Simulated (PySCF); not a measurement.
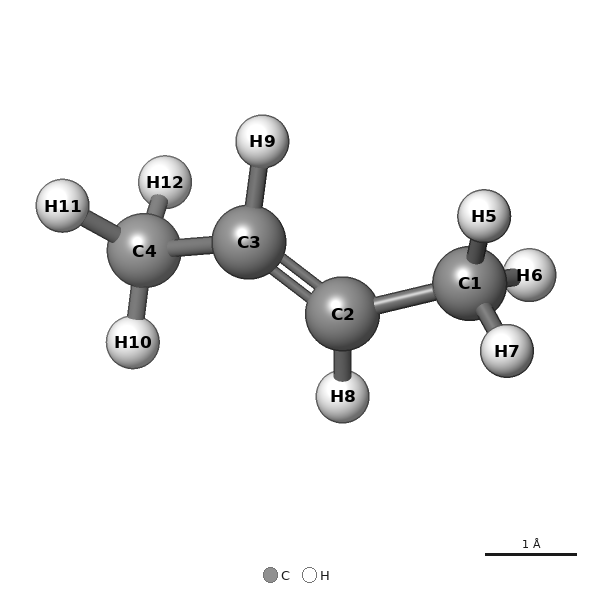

The atoms are numbered. Geometry: a frame of a GFN2-xTB molecular-dynamics simulation, not a minimum.

Give these bond angles: C2–C1–H5, C2–C1–H6, C2–C1–H7, C1–C2–C3, C1–C2–H8, C3–C2–H8, C2–C3–C4, C2–C3–H9, C4–C3–H9, C3–C4–H10, C3–C4–H11, C3–C4–H12.

```tsv
angle	degrees
C2–C1–H5	118.7
C2–C1–H6	112.5
C2–C1–H7	111.3
C1–C2–C3	126.4
C1–C2–H8	109.7
C3–C2–H8	121.1
C2–C3–C4	123.0
C2–C3–H9	119.9
C4–C3–H9	105.9
C3–C4–H10	107.6
C3–C4–H11	107.8
C3–C4–H12	101.4
```

Timing: the PBE0/pcSseg-1 NMR shielding run behind this (12 atoms in its input) took 20 s of wall time on one thread (processor not recorded).
